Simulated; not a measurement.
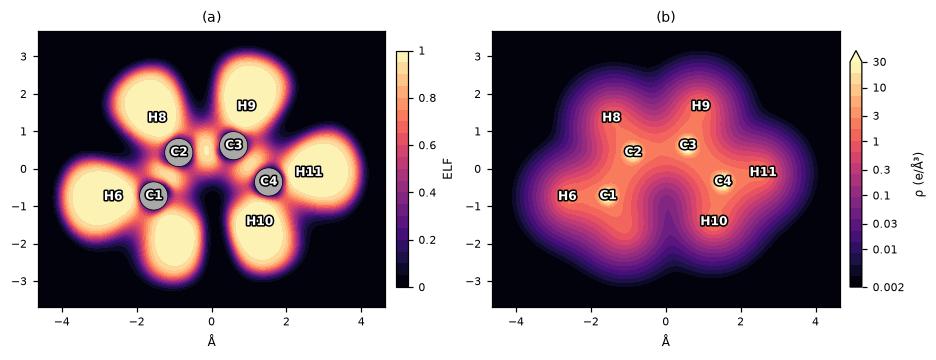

C$_{4}$H$_{6}$Na (charge +1). (a) electron localisation function; (b) total electron density on the plane of atoms C3, C4 and H10. Grey discs cover the atomic cores in the ELF map.

Geometry: PBE0-D3(BJ)/def2-SVP.

All numbers below come from isolated molecule in a Gaussian basis; Kohn-Sham density functional theory, functional PBE0.

```yaml
atoms:
  - { symbol: C, position_ang: [0.4815, -2.1814, 0.6420] }
  - { symbol: C, position_ang: [1.0528, -0.9729, 0.8026] }
  - { symbol: C, position_ang: [0.8337, 0.2235, -0.0342] }
  - { symbol: C, position_ang: [-0.1121, 0.3840, -0.9786] }
  - { symbol: Na, position_ang: [-1.2800, 0.0162, 1.6453] }
  - { symbol: H, position_ang: [0.7271, -3.0093, 1.3122] }
  - { symbol: H, position_ang: [-0.1929, -2.4092, -0.1916] }
  - { symbol: H, position_ang: [1.7819, -0.8523, 1.6130] }
  - { symbol: H, position_ang: [1.5271, 1.0529, 0.1459] }
  - { symbol: H, position_ang: [-0.8176, -0.4110, -1.2530] }
  - { symbol: H, position_ang: [-0.1717, 1.3069, -1.5610] }
```

Question: Interpret the plot.

Answer: Atoms in the plane: C and H.
C–C (1.35 Å): the density is about 2.3 e/Å³ at the midpoint; the ELF peaks at about 0.95 between the atoms; a covalent bond.
C–H (1.09 Å): ρ is about 2 e/Å³ halfway; the ELF climbs to about 1 towards the hydrogen, as it does in any bond to H (an ordinary covalent bond to hydrogen).
C–C (1.48 Å): ρ is about 1.8 e/Å³ halfway; the ELF peaks at about 0.95 between the atoms, as expected for localised, covalent bonding.

The run behind this (11 atoms in its input) took 16 s of wall time on 2 threads of Intel Xeon at 2.5 GHz (Skylake/Cascade Lake). The command was `dft run input.yaml --threads 2 --pin off --max-ram 4350MiB --events-out events.jsonl --progress --plain --runs-dir runs`. The host was shared, and the program was a development build.
